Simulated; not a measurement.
# Li3Co: a trial structure relaxed

Aim: relax Li3Co from this start, TiAl3 (D0_22) type (I4/mmm, No. 139), and see where it ends.

Program: an electronic-structure code. Level of theory: DFT PBE, scalar-relativistic, plane waves, PAW. These are calculated values, not measurements.

## 1. The structure to begin with

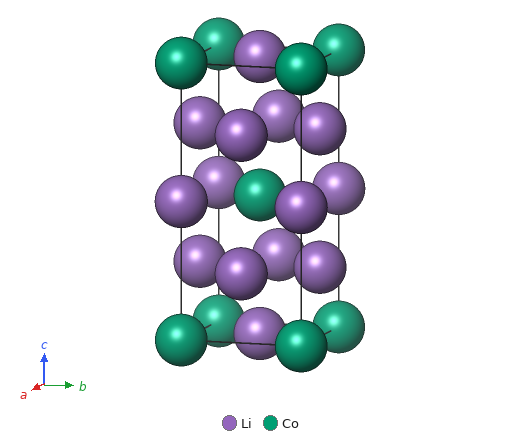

The starting structure, seen slightly off an axis (lithium purple, cobalt teal). Atoms on the faces are drawn again on the opposite ones. The cell drawn here is the conventional one.

Structure file:

```xyz
4
Lattice="-1.7340 1.7340 3.8733 1.7340 -1.7340 3.8733 1.7340 1.7340 -3.8733" Properties=species:S:1:pos:R:3 pbc="T T T"
Li    0.0000    0.0000    3.8733
Li    1.7340    0.0000    1.9366
Li    0.0000    1.7340    1.9366
Co    0.0000    0.0000    0.0000
```

## 2. Probe: one point at the start

input.yaml reads:

```yaml
crystal:
  lattice:
    - [-1.7339620667, 1.7339620667, 3.8732659153]
    - [1.7339620667, -1.7339620667, 3.8732659153]
    - [1.7339620667, 1.7339620667, -3.8732659153]
  atoms:
    - { symbol: Li, position: [0.5, 0.5, 0.0] }
    - { symbol: Li, position: [0.25, 0.75, 0.5] }
    - { symbol: Li, position: [0.75, 0.25, 0.5] }
    - { symbol: Co, position: [0.0, 0.0, 0.0], spin: 3.0 }
basis:
  ecutwfc: 420
kpoints:
  mp_grid: { grid: [8, 8, 8] }
hamiltonian:
  xc: pbe
scf:
  occupations: { method: gaussian, width: 0.1 }
  lower_state_search: "off"
output:
  forces: true
  stress: true
  eigenvalues: true
  populations: true
magnetization:
  spin_polarized: true
```

Command:

```
$ dft run input.yaml --threads 1 --pin off --max-ram 2560MiB --backend cpu --events-out ev --progress --plain --runs-dir out
```

The log of the run, shortened:

```text
[...]
SCF converged after 15 iterations
Magnetization: 0.7695 μB (13.3848 up, 12.6152 down)
Absolute magnetization: 1.4322 μB (∫|ρ↑−ρ↓|, with the PAW one-centre terms)
Spin contamination: 0.1490 ħ² per cell (⟨S²⟩ above its minimum at these occupations)
Per-site moments (μB) at R_I (Å): [(-0.05899687130001964, 1.0115294769391439), (-0.04152408780384916, 1.0115294769391436), (-0.04152408780384917, 1.0115294769391436), (1.089042559390236, 1.0115294769391439)]
Free energy (F): -5738.620834 eV
[...]
E sigma→0 (E₀):  -5738.610049 eV
Entropy (-TS):   -0.021570 eV (-5.392 meV/atom)
Fermi energy:    6.283965 eV
[...]
--- Forces (eV/Å), atoms counted from 1 ---
  atom   1  Li     0.00000000     0.00000000     0.00000000
  atom   2  Li     0.00000000     0.00000000    -0.00000000
  atom   3  Li    -0.00000000     0.00000000     0.00000000
  atom   4  Co     0.00000000     0.00000000     0.00000000
[...]
--- Stress (GPa, compression-positive) ---
        8.564422      -0.000000      -0.000000
       -0.000000       8.564422      -0.000000
       -0.000000       0.000000       6.884901
  P = ⅓ Tr σ = 8.0046 GPa (80.046 kbar)
--- Band table (eV; the first three rows and the last of 118) ---
  k-point 0 ↑: bands = ["-88.2405", "-51.5690", "-51.5690", "-51.5176", "-39.0473", "-38.9175", "-38.4675", "1.4105", "4.5180", "5.0262", "5.0679", "5.0679", "5.5987", "7.5964", "12.4979", "12.4979", "12.7665", "12.7665", "13.2747"]
[...]
--- Löwdin populations: 4 sites ---
  site symbol       q [e]    m [muB]
     0     Li      2.7517    -0.0766
     1     Li      2.7427    -0.0586
     2     Li      2.7427    -0.0586
     3     Co     17.2586     1.1085
  spilling = 0.019395 (of n_electrons = 26.000000)
```

Wall time 12 s (1 thread of Intel Xeon Platinum 8488C (Sapphire Rapids), shared host); peak memory 0.42 GiB.

By site:

| atom | moment in the atom's sphere (μB) | Löwdin electrons |
| --- | --- | --- |
| Li1 | -0.06 | 2.75 |
| Li2 | -0.04 | 2.74 |
| Li3 | -0.04 | 2.74 |
| Co4 | 1.09 | 17.26 |

The Löwdin counts miss 0.50 of the 26 electrons, which the atomic orbitals do not span, so they are no charges.

Read-out: pressure 8.0 GPa, largest force 0.00 eV/Å, gap on this mesh none (metal). Stress or forces are large, so a loose relaxation on a coarse mesh comes first.

## 3. A loose first relaxation

input.yaml: that of step 2 with these lines changed.

```diff
@@ -9,3 +9,3 @@
     - { symbol: Li, position: [0.75, 0.25, 0.5] }
-    - { symbol: Co, position: [0.0, 0.0, 0.0], spin: 3.0 }
+    - { symbol: Co, position: [0.0, 0.0, 0.0], spin: 1.2 }
 basis:
@@ -26 +26,6 @@
   spin_polarized: true
+relax:
+  adjacent_minimum: "off"
+  f_tol: 0.04
+  max_steps: 70
+  cell: { stress_tol: 0.4 }
```

Command:

```
$ dft run input.yaml --threads 1 --pin off --max-ram 2560MiB --backend cpu --events-out ev --progress --plain --runs-dir out
```

The log of the run:

```text
Warning: RAYON_NUM_THREADS=1 ignored (pool sized by the plan → 1); use --threads N
Engine: dft, x86_64-unknown-linux-gnu
Pseudopotentials: kind: paw
Pseudopotential: Li, paw, valence charge 3, recommended cutoff 420 eV (normal), Li.paw
Pseudopotential: Co, paw, valence charge 17, recommended cutoff 420 eV (normal), Co.paw
Functional definition: PBE
  parameter kappa = 0.804
  parameter beta = 0.06672455060314922
  exchange = pbe_x(kappa = kappa, mu = beta*pi^2/3)
  correlation = pbe_c(beta = beta)
Crystal: 4 atoms, lattice volume = 46.582 Å³
Basis set: ecut = 420 eV, 917 PW (Γ), exchange–correlation on 64×64×64 points (8 copies of the dense FFT grid, shifted against one another)
Bands: 18, of which v1, the nominal top of the filled ones, is band 13 counted from 1 (12 counted from 0)
Symmetry: 16 space group operations
Space group: I4/mmm (ITA 139), of the structure as read, at distance tolerance 3.6e-5 Å
Magnetic group: BNS 139.531 (UNI 1191), of the structure as read, at distance tolerance 3.6e-5 Å
k-points: 59 of 512
Non-local potential: Li, projectors of the file, l = 0: 3, l = 1: 2, l = 2: 1
Non-local potential: Co, projectors of the file, l = 0: 3, l = 1: 2, l = 2: 3, l = 3: 1
PAW form: soft (Blöchl's): semilocal exchange-correlation on the pseudo side does not see the compensation charge
PAW one-centre angular grid: Li, 110 points (default); XC on 64 Gauss nodes
PAW one-centre angular grid: Co, 590 points (default); XC on 64 Gauss nodes
Initial density: superposition of atomic densities (chi_scale 0.1, normalization cell, long waves kept (reshape's long-wave potential 0.00 eV rms))
Starting moments: Σ|m| = 1.2 μB on 1 of 4 sites
Initial wavefunctions: pseudopotential atomic-orbital guess
Functional: x = pbe(κ = 0.804, μ = 0.2195149727645171), c = pbe(β = 0.06672455060314922)
SCF iter   1: F=—  HF=-5738.962339 eV  |F-HF|=—  |Δ(HF+E_count)|=         —  Δρ=8.52e-2 (↑3.34e-2 ↓8.52e-2)  dr2=4.71e0  dr2_m=3.49e-1  M=0.486 μB ∫|m|=0.809 μB  β_m=0.30  ethr=3.10e-3  ⟨swp⟩=3.4  Hψ=8498  notcnv=0
preconditioner: auto → Kerker (q_TF=auto, 2.476 Å⁻¹)  [metal: Δε(μ)=0.016 eV  Ē_g=5.618 eV  σ=0.100 eV  W_gap=0.09  n_scr=10 (ndim 8)  ℏωp=18.8 eV  f_vac=0.000  D(μ)=2.02/eV (n_scr^D=14)]
spin=Collinear: Kerker preconditioning applied to the charge; magnetization (m = ρ↑ − ρ↓) channel mixes plain (no charge-response kernel on spin).
SCF iter   2: F=—  HF=-5739.117536 eV  |F-HF|=—  |Δ(HF+E_count)|=   1.55e-1  Δρ=9.79e-2 (↑4.97e-2 ↓9.79e-2)  dr2=7.48e0  dr2_m=2.68e-1  M=1.216 μB ∫|m|=1.474 μB  β_m=1.00  ethr=3.10e-3  ⟨swp⟩=2.2  Hψ=5134  notcnv=0  defer=76
SCF iter   3: F=—  HF=-5738.577802 eV  |F-HF|=—  |Δ(HF+E_count)|=   5.40e-1  Δρ=2.18e-2 (↑1.36e-2 ↓2.18e-2)  dr2=5.32e-2  dr2_m=1.21e-1  M=0.839 μB ∫|m|=1.269 μB  β_m=0.30  ethr=3.10e-3  ⟨swp⟩=2.0  Hψ=4107  notcnv=0  defer=48
SCF iter   4: F=—  HF=-5738.582379 eV  |F-HF|=—  |Δ(HF+E_count)|=   4.58e-3  Δρ=1.65e-2 (↑8.40e-3 ↓1.65e-2)  dr2=3.75e-2  dr2_m=6.44e-2  M=0.816 μB ∫|m|=1.268 μB  β_m=0.30  ethr=2.05e-4  ⟨swp⟩=2.0  Hψ=3709  notcnv=0  defer=51
SCF iter   5: F=—  HF=-5738.599515 eV  |F-HF|=—  |Δ(HF+E_count)|=   1.71e-2  Δρ=8.49e-3 (↑8.49e-3 ↓3.58e-3)  dr2=8.91e-3  dr2_m=1.46e-2  M=0.847 μB ∫|m|=1.320 μB  β_m=1.00  ethr=1.44e-4  ⟨swp⟩=1.4  Hψ=2190  notcnv=0  defer=51
SCF iter   6: F=—  HF=-5738.614959 eV  |F-HF|=—  |Δ(HF+E_count)|=   1.54e-2  Δρ=2.58e-3 (↑1.31e-3 ↓2.58e-3)  dr2=8.89e-4  dr2_m=1.42e-3  M=0.775 μB ∫|m|=1.328 μB  β_m=0.30  ethr=3.43e-5  ⟨swp⟩=2.2  Hψ=3501  notcnv=0  defer=51
SCF iter   7: F=—  HF=-5738.616885 eV  |F-HF|=—  |Δ(HF+E_count)|=   1.93e-3  Δρ=1.28e-3 (↑1.28e-3 ↓9.31e-4)  dr2=6.84e-4  dr2_m=3.11e-4  M=0.777 μB ∫|m|=1.343 μB  β_m=1.00  ethr=3.42e-6  ⟨swp⟩=2.1  Hψ=2637  notcnv=0  defer=51
SCF iter   8: F=—  HF=-5738.618437 eV  |F-HF|=—  |Δ(HF+E_count)|=   1.55e-3  Δρ=5.65e-4 (↑2.88e-4 ↓5.65e-4)  dr2=5.76e-5  dr2_m=5.75e-5  M=0.757 μB ∫|m|=1.359 μB  β_m=0.30  ethr=2.63e-6  ⟨swp⟩=2.0  Hψ=2702  notcnv=0  defer=51
SCF iter   9: F=—  HF=-5738.619128 eV  |F-HF|=—  |Δ(HF+E_count)|=   6.91e-4  Δρ=5.45e-4 (↑4.09e-4 ↓5.45e-4)  dr2=7.79e-5  dr2_m=6.75e-5  M=0.753 μB ∫|m|=1.362 μB  β_m=0.30  ethr=2.21e-7  ⟨swp⟩=2.0  Hψ=3647  notcnv=0  defer=51
Mixer restart at iter 9: flushing history
spin-set hold released at iteration 9 (site moments contracting): the magnetisation degrees of freedom join the quasi-Newton model from the next iteration; the mixer history was flushed
SCF iter  10: F=—  HF=-5738.619559 eV  |F-HF|=—  |Δ(HF+E_count)|=   4.31e-4  Δρ=7.81e-4 (↑2.93e-4 ↓7.81e-4)  dr2=6.59e-5  dr2_m=1.11e-4  M=0.754 μB ∫|m|=1.368 μB  β_m=0.65  ethr=2.21e-7  ⟨swp⟩=2.0  Hψ=2994  notcnv=0  defer=51
SCF iter  11: F=—  HF=-5738.620150 eV  |F-HF|=—  |Δ(HF+E_count)|=   5.91e-4  Δρ=9.70e-4 (↑8.21e-4 ↓9.70e-4)  dr2=8.37e-4  dr2_m=6.73e-5  M=0.746 μB ∫|m|=1.371 μB  β_m=0.37  ethr=2.21e-7  ⟨swp⟩=2.0  Hψ=3572  notcnv=0  defer=51
SCF iter  12: F=—  HF=-5738.620470 eV  |F-HF|=—  |Δ(HF+E_count)|=   3.19e-4  Δρ=1.76e-3 (↑1.10e-4 ↓1.76e-3)  dr2=9.87e-4  dr2_m=3.53e-4  M=0.755 μB ∫|m|=1.391 μB  β_m=0.39  ethr=2.21e-7  ⟨swp⟩=2.0  Hψ=3639  notcnv=0  defer=51
SCF iter  13: F=—  HF=-5738.620613 eV  |F-HF|=—  |Δ(HF+E_count)|=   1.43e-4  Δρ=1.18e-3 (↑1.45e-4 ↓1.18e-3)  dr2=3.77e-4  dr2_m=1.82e-4  M=0.757 μB ∫|m|=1.401 μB  β_m=0.39  ethr=2.21e-7  ⟨swp⟩=2.1  Hψ=2993  notcnv=0  defer=51
SCF iter  14: F=—  HF=-5738.620778 eV  |F-HF|=—  |Δ(HF+E_count)|=   1.66e-4  Δρ=2.33e-4 (↑2.33e-4 ↓1.98e-4)  dr2=2.78e-6  dr2_m=1.79e-5  M=0.761 μB ∫|m|=1.415 μB  β_m=0.58  ethr=2.21e-7  ⟨swp⟩=2.0  Hψ=3708  notcnv=0  defer=51
SCF iter  15: F=—  HF=-5738.620834 eV  |F-HF|=—  |Δ(HF+E_count)|=   5.56e-5  Δρ=2.08e-4 (↑3.32e-5 ↓2.08e-4)  dr2=1.84e-5  dr2_m=4.74e-6  M=0.769 μB ∫|m|=1.432 μB  β_m=0.79  ethr=1.07e-8  ⟨swp⟩=2.9  Hψ=4108  notcnv=0  defer=51
SCF iter  16: F=—  HF=-5738.620835 eV  |F-HF|=—  |Δ(HF+E_count)|=   9.27e-7  Δρ=1.87e-4 (↑6.21e-5 ↓1.87e-4)  dr2=2.33e-5  dr2_m=1.76e-6  M=0.771 μB ∫|m|=1.433 μB  β_m=0.89  ethr=1.07e-8  ⟨swp⟩=2.0  Hψ=2732  notcnv=0  defer=51
SCF iter  17: F=—  HF=-5738.620834 eV  |F-HF|=—  |Δ(HF+E_count)|=   1.16e-6  Δρ=2.01e-5 (↑4.11e-6 ↓2.01e-5)  dr2=1.71e-7  dr2_m=3.78e-8  M=0.770 μB ∫|m|=1.432 μB  β_m=0.95  ethr=1.07e-8  ⟨swp⟩=2.0  Hψ=2631  notcnv=0  defer=51
SCF iter  18: F=—  HF=-5738.620834 eV  |F-HF|=—  |Δ(HF+E_count)|=   5.12e-8  Δρ=2.94e-5 (↑1.07e-5 ↓2.94e-5)  dr2=5.65e-7  dr2_m=4.20e-8  M=0.769 μB ∫|m|=1.432 μB  β_m=0.95  ethr=3.85e-10  ⟨swp⟩=5.7  Hψ=6606  notcnv=0
SCF iter  19: F=-5738.620834 eV  HF=-5738.620834 eV  |F-HF|=2.75e-9  |Δ(HF+E_count)|=   2.70e-8  Δρ=2.91e-6 (↑5.17e-7 ↓2.91e-6)  dr2=3.78e-9  dr2_m=7.27e-10  M=0.770 μB ∫|m|=1.432 μB  ethr=3.85e-10  ⟨swp⟩=2.8  Hψ=6507  notcnv=0
the search or the solves at the SCF's close seem to have found levels that the self-consistency loop had missed (the run counts 1). By its estimate they hold under 1e-12 electrons; where the run keeps them, the occupations were computed again with them
SCF 1 converged in 19 iterations: F = -5738.620834 eV  dr2 = 3.78e-9
relax step   1: F+E_penalty+E_count = -5738.62083382 eV  Δ(F+E_penalty+E_count) = +0.000e0 eV  max|allowed force component| = 3.469e-18 eV/Å  Δτ_max = 0.0000 Å  P = +8.005 GPa  Ω = 46.582 Å³  (19 SCF iters, dr2 threshold 1.00e-7 eV, accepted)
[... 22 lines left out ...]
relax step   2: F+E_penalty+E_count = -5738.77768299 eV  Δ(F+E_penalty+E_count) = -1.568e-1 eV  max|allowed force component| = 3.469e-18 eV/Å  Δτ_max = 0.0000 Å  P = +3.624 GPa  Ω = 51.013 Å³  energy of the carried Pulay correction = -1.011e-3 eV  (12 SCF iters, dr2 threshold 4.00e-7 eV, accepted)
[... 16 lines left out ...]
relax step   3: F+E_penalty+E_count = -5738.83201007 eV  Δ(F+E_penalty+E_count) = -5.433e-2 eV  max|allowed force component| = 2.385e-18 eV/Å  Δτ_max = 0.0000 Å  P = +0.502 GPa  Ω = 55.341 Å³  energy of the carried Pulay correction = -1.913e-3 eV  (10 SCF iters, dr2 threshold 4.00e-7 eV, accepted)
[... 13 lines left out ...]
relax step   4: F+E_penalty+E_count = -5738.83424177 eV  Δ(F+E_penalty+E_count) = -2.232e-3 eV  max|allowed force component| = 2.168e-18 eV/Å  Δτ_max = 0.0000 Å  P = -0.026 GPa  Ω = 56.123 Å³  energy of the carried Pulay correction = -2.065e-3 eV  (8 SCF iters, dr2 threshold 4.00e-7 eV, accepted)
[... 15 lines left out ...]
relax step   5: F+E_penalty+E_count = -5738.84554216 eV  Δ(F+E_penalty+E_count) = -1.130e-2 eV  max|allowed force component| = 1.084e-18 eV/Å  Δτ_max = 0.0000 Å  P = +0.480 GPa  Ω = 56.123 Å³  stress off target by 6.65e-1 GPa  SCF on the basis re-selected at this cell (its energy is not comparable with the rows above)  (9 SCF iters)
[... 17 lines left out ...]
relax step   6: F+E_penalty+E_count = -5738.84866418 eV  Δ(F+E_penalty+E_count) = -3.122e-3 eV  max|allowed force component| = 4.120e-18 eV/Å  Δτ_max = 0.0000 Å  P = +0.071 GPa  Ω = 56.893 Å³  energy of the carried Pulay correction = -1.767e-4 eV  (10 SCF iters, dr2 threshold 4.00e-7 eV, accepted)
[... 11 lines left out ...]
relax step   7: F+E_penalty+E_count = -5738.84884333 eV  Δ(F+E_penalty+E_count) = -1.791e-4 eV  max|allowed force component| = 3.903e-18 eV/Å  Δτ_max = 0.0000 Å  P = +0.069 GPa  Ω = 56.893 Å³  stress off target by 1.32e-1 GPa  SCF on the basis re-selected at this cell (its energy is not comparable with the rows above)  (7 SCF iters)
basis re-selected at this cell: Δ(F+E_penalty+E_count) = -1.791e-4 eV, ΔP = -0.002 GPa vs the last step (what re-selecting the basis moved, of the pressure what is left beyond the Pulay correction that the steps carried, after the strain that the cell walked since its last selection, with what the two solves' SCF thresholds leave and, on support functions, any second-order correction that the steps lacked; it is no measure of the basis error at this ecutwfc). This SCF's stress stands 1.32e-1 GPa from its target on what of the cell is left free (relax.cell.stress_tol is 4.00e-1 GPa) and its largest allowed force component is 3.90e-18 eV/Å (relax.f_tol is 4.00e-2 eV/Å): within both
SCF converged after 7 iterations
Magnetization: 1.1469 μB (13.5734 up, 12.4266 down)
Absolute magnetization: 1.9268 μB (∫|ρ↑−ρ↓|, with the PAW one-centre terms)
Spin contamination: 0.2321 ħ² per cell (⟨S²⟩ above its minimum at these occupations)
Per-site moments (μB) at R_I (Å): [(-0.08026955431942097, 1.0962957516312841), (-0.04757574254489667, 1.0962957516312837), (-0.04757574254489665, 1.0962957516312837), (1.523100897655677, 1.0962957516312841)]
Free energy (F): -5738.848843 eV
Harris-Foulkes:  -5738.848843 eV  (|F-HF|=3.29e-10)
Internal energy: -5738.825170 eV  (E = F + TS)
E sigma→0 (E₀):  -5738.837007 eV
Entropy (-TS):   -0.023674 eV (-5.918 meV/atom)
Fermi energy:    4.736827 eV
--- Per-component energies (eV) ---
  E_band       = -698.669283
  E_kinetic    = 518.843251
  E_local      = -4743.391413  (includes V_loc(G=0)·N_el)
  E_nonlocal   = 363.229492
  E_hartree    = 1971.271756
  E_xc         = -188.014952
  E_vxc        = -242.299285  (∫ρ·V_xc dr)
  E_paw        = -1584.436099  (= ΣΔE_a)
  E_vpaw       = -537.596684  (= ΣTr[D̂ρ^β])
  E_aug_tail   = 0.000135  (compensation charges beyond the density's cutoff)
  E_ewald      = -2076.327339
  E_smearing   = -0.023674  (= −TS)
  E_closure    = 0.000000  (closes the sum)
  Σ components = -5738.848843   (vs F -5738.848843, Δ=0.00e0)
--- Forces (eV/Å), atoms counted from 1 ---
  atom   1  Li     0.00000000     0.00000000    -0.00000000
  atom   2  Li    -0.00000000    -0.00000000    -0.00000000
  atom   3  Li     0.00000000    -0.00000000     0.00000000
  atom   4  Co    -0.00000000    -0.00000000    -0.00000000
  max |Σ_I F_I| component: 1.21e-17 eV/Å
--- Stress (GPa, compression-positive) ---
        0.131755       0.000000      -0.000000
        0.000000       0.131755       0.000000
       -0.000000       0.000000      -0.057436
  P = ⅓ Tr σ = 0.0687 GPa (0.687 kbar)
--- Band table (eV; the first three rows and the last of 118) ---
  k-point 0 ↑: bands = ["-90.2509", "-53.5861", "-53.5376", "-53.5376", "-40.8233", "-40.7647", "-40.4478", "0.1181", "2.8241", "3.1142", "3.1142", "3.2980", "3.7415", "6.3607", "10.0014", "10.0014", "10.3113", "10.3113"]
  k-point 1 ↑: bands = ["-90.2509", "-53.5861", "-53.5378", "-53.5378", "-40.8187", "-40.7687", "-40.4478", "0.3672", "2.8667", "3.0567", "3.0921", "3.3222", "3.6625", "6.7546", "8.3602", "8.6040", "9.5606", "10.3430"]
  k-point 2 ↑: bands = ["-90.2509", "-53.5861", "-53.5381", "-53.5381", "-40.8077", "-40.7782", "-40.4481", "1.1037", "2.9885", "3.0118", "3.0389", "3.3722", "3.5180", "6.4863", "6.9104", "8.0830", "8.9386", "9.7187"]
  k-point 58 ↓: bands = ["-88.5250", "-51.8978", "-51.8457", "-51.8457", "-40.8522", "-40.7958", "-40.4973", "1.1320", "2.5243", "4.4478", "4.5153", "4.6921", "4.9413", "4.9413", "7.3158", "7.3158", "11.4123", "13.1440"]
--- Relaxed structure (5 steps of the walk, 5 accepted, 2 SCFs on fresh bases) ---
  F+E_penalty+E_count = -5738.84884333 eV   max|allowed force component| = 3.903e-18 eV/Å   (the final SCF, on the basis selected at the relaxed cell)
  cell:  # Å, volume = 56.8926 Å³
    - [-1.8792682670654157, 1.8792682670654157, 4.027336374310649]
    - [1.8792682670654157, -1.8792682670654157, 4.027336374310649]
    - [1.8792682670654157, 1.8792682670654157, -4.027336374310649]
  atoms:
    - { symbol: Li, position: [0.5, 0.5, 3.725465927120991e-33] }
    - { symbol: Li, position: [0.25000000000000006, 0.7499999999999999, 0.49999999999999994] }
    - { symbol: Li, position: [0.7499999999999999, 0.25000000000000006, 0.49999999999999994] }
    - { symbol: Co, position: [-2.215089587045516e-34, -3.175738673768786e-33, -3.395693767800004e-33] }
--- Löwdin populations: 4 sites ---
  site symbol       q [e]    m [muB]
     0     Li      2.7722    -0.0883
     1     Li      2.7930    -0.0705
     2     Li      2.7930    -0.0705
     3     Co     17.1337     1.5551
  spilling = 0.019543 (of n_electrons = 26.000000)
```

Run time: 62 s. Hardware: 1 thread of Intel Xeon Platinum 8488C (Sapphire Rapids), shared host; peak memory 0.48 GiB.

Step by step:

```csv
step,energy from step 1 (eV/cell),largest force component (eV/Å),pressure (GPa),volume (Å³)
1,0.0000,0.0000,8.00,46.58
2,-0.1568,0.0000,3.62,51.01
3,-0.2112,0.0000,0.50,55.34
4,-0.2134,0.0000,-0.03,56.12
5,-0.2247,0.0000,0.48,56.12
6,-0.2278,0.0000,0.07,56.89
7,-0.2280,0.0000,0.07,56.89
```

Step 1 is the start. Steps 5, 7 each repeat the geometry before them on a plane-wave basis chosen anew, so the energy can jump there without any move.

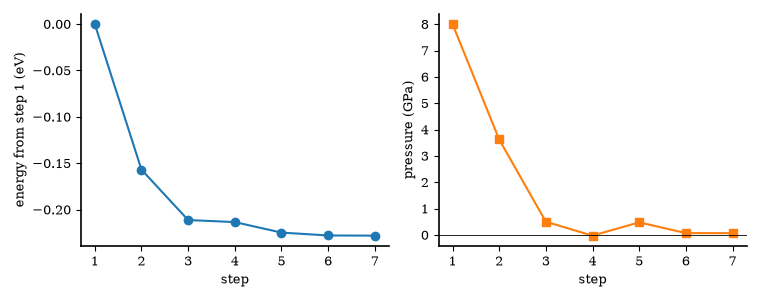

Energy and pressure along the relaxation.

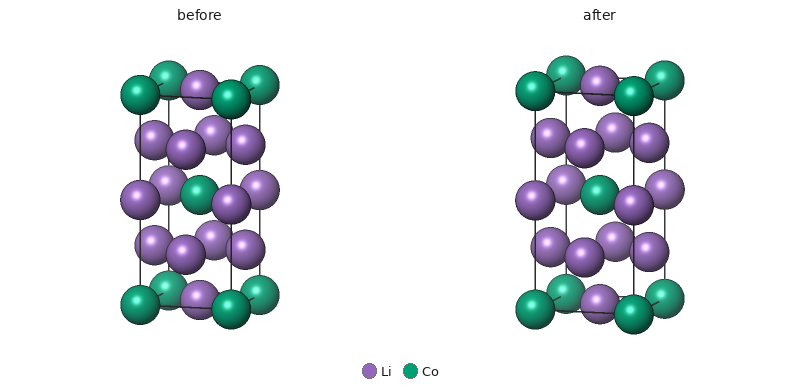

The structure before (left) and after (right) the relaxation, drawn at the same scale.

Lengths and angles in the start's conventional setting:

|  | before | after | change |
| --- | --- | --- | --- |
| a (Å) | 3.468 | 3.759 | +8.4 % |
| b (Å) | 3.468 | 3.759 | +8.4 % |
| c (Å) | 7.747 | 8.055 | +4.0 % |
| volume (Å³/atom) | 11.65 | 14.22 | +22.1 % |
| shortest distance (Å) | 2.452 | 2.658 | +8.4 % |
| space group (0.01 Å) | I4/mmm | I4/mmm | same |

Forces and stress were held to the start's 16 operations: a distortion of lower symmetry was not tested.

Per atom:

| atom | moment in the atom's sphere (μB) | Löwdin electrons |
| --- | --- | --- |
| Li1 | -0.08 | 2.77 |
| Li2 | -0.05 | 2.79 |
| Li3 | -0.05 | 2.79 |
| Co4 | 1.52 | 17.13 |

The Löwdin counts miss 0.51 of the 26 electrons, which the atomic orbitals do not span, so they are no charges.

(Part 1 of 2 ends here.)
